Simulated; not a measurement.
# 1T-BiSeBr monolayer: electron bands

1T-BiSeBr monolayer; a = 4.122 Å in the plane. These bands were calculated with the PBE functional (a plane-wave cutoff of 420 eV and 12 × 12 × 1 k-points). Zero is the top of the valence band.

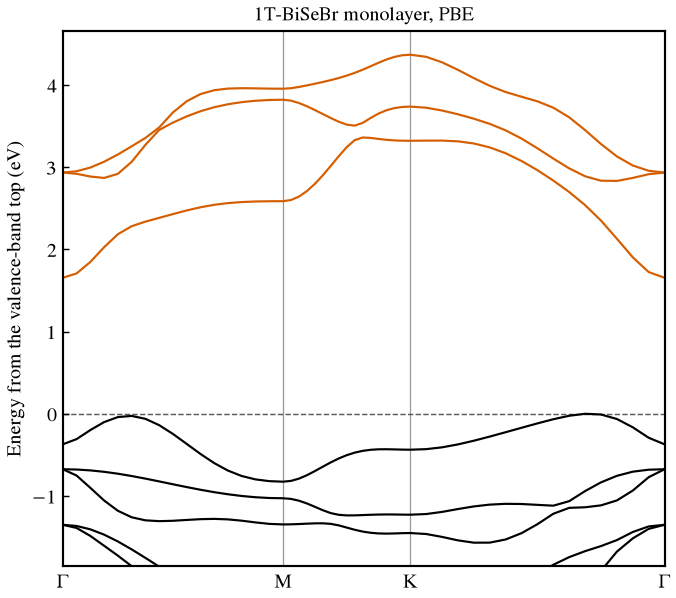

Along this path the valence-band top lies between Γ and K (about 31 % of the way from Γ) and the conduction-band bottom at Γ. The gap between them is 1.65 eV and indirect; the smallest vertical gap is 2.02 eV, between Γ and M (about 6 % of the way from Γ). Gaps from PBE tend to fall short of measured ones, often by a third or more. Spin–orbit coupling is left out.

Cost of the run (SCF, bands and DOS, PBE-D3(BJ), BiSeBr, 3 atoms, k-mesh 12×12×1, cutoff 420 eV): 14 s of wall time on 2 threads of Intel Xeon Platinum 8259CL at 2.50GHz (Skylake/Cascade Lake), shared host.
